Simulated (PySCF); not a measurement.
C₅H₆FNSi (SMILES N#CC1=CC[SiH2][C@H]1F)

```yaml
atoms:
  - { symbol: N, position_ang: [3.0420, 1.9792, -0.1614] }
  - { symbol: C, position_ang: [2.0546, 1.3970, -0.1196] }
  - { symbol: C, position_ang: [0.8567, 0.6576, -0.0494] }
  - { symbol: C, position_ang: [-0.3493, 1.2241, 0.0375] }
  - { symbol: C, position_ang: [-1.5613, 0.3562, 0.1140] }
  - { symbol: Si, position_ang: [-0.8916, -1.4348, 0.1287] }
  - { symbol: C, position_ang: [0.9379, -0.8503, -0.0753] }
  - { symbol: F, position_ang: [1.4559, -1.2744, -1.2948] }
  - { symbol: H, position_ang: [-0.4687, 2.2985, 0.0604] }
  - { symbol: H, position_ang: [-2.2115, 0.5692, -0.7372] }
  - { symbol: H, position_ang: [-2.1407, 0.6168, 1.0014] }
  - { symbol: H, position_ang: [-1.2915, -2.2324, -1.0237] }
  - { symbol: H, position_ang: [-1.0811, -2.0944, 1.4203] }
  - { symbol: H, position_ang: [1.6479, -1.2128, 0.6768] }
```

Geometry: GFN2-xTB.

Computed with B3LYP/def2-SVPD, SCF density, gas phase (PySCF 2.14.0).

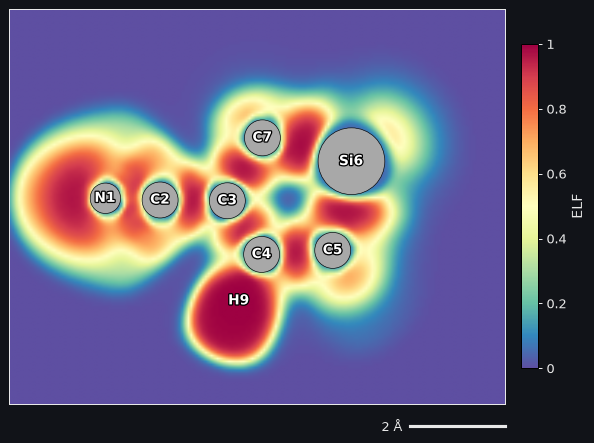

Figure 1. Electron localisation function on the plane of atoms C2, C3 and C4. Grey discs cover the atomic cores.

What does the map show?

Answer. The section cuts through N, C, Si and H sites.
C–N (1.15 Å): the ELF peaks at about 0.85 between the atoms (a multiple bond).
C–C (1.34 Å): the ELF peaks at about 0.95 between the atoms; a short, multiple covalent bond.
C–Si (1.91 Å): the ELF peaks at about 0.95 between the atoms (a shared electron pair).
C–H (1.08 Å): the ELF climbs to about 1 towards the hydrogen, as it does in any bond to H: an ordinary covalent bond to hydrogen.
C–C (1.41 Å): the ELF peaks at about 0.95 between the atoms: a covalent bond.
The ELF also peaks beside N1, away from the bonds: lone-pair regions.

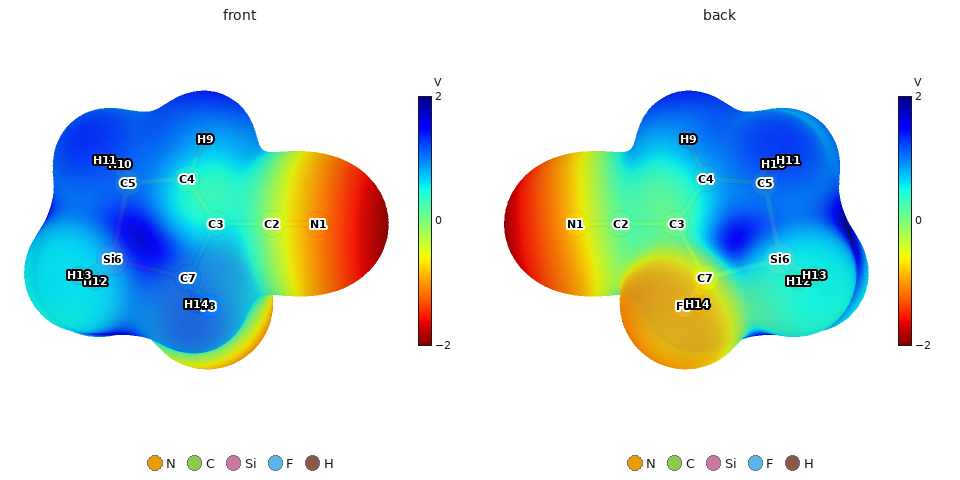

Figure 2. The electrostatic potential painted on the density surface at 0.002 e/bohr³, seen from the front and from behind; the colour scale runs from red (negative) to blue (positive).

Where is the surface potential most negative and most positive?

Answer. The most negative region (about −1.9 V, or −44 kcal/mol for a unit charge) lies over N1, the most positive (about +1.9 V, or +44 kcal/mol for a unit charge) over Si6. N1 is a likely acceptor of a hydrogen bond.

How polar is the molecule by this calculation?

Answer. Its dipole moment is 5.65 D.

Timing: the TDDFT B3LYP/def2-SVPD run behind this (14 atoms in its input) took 72 s (wall time) on one thread of Arm Neoverse N1, with a peak memory of 0.85 GiB. The host was shared with other jobs, which can slow a run.
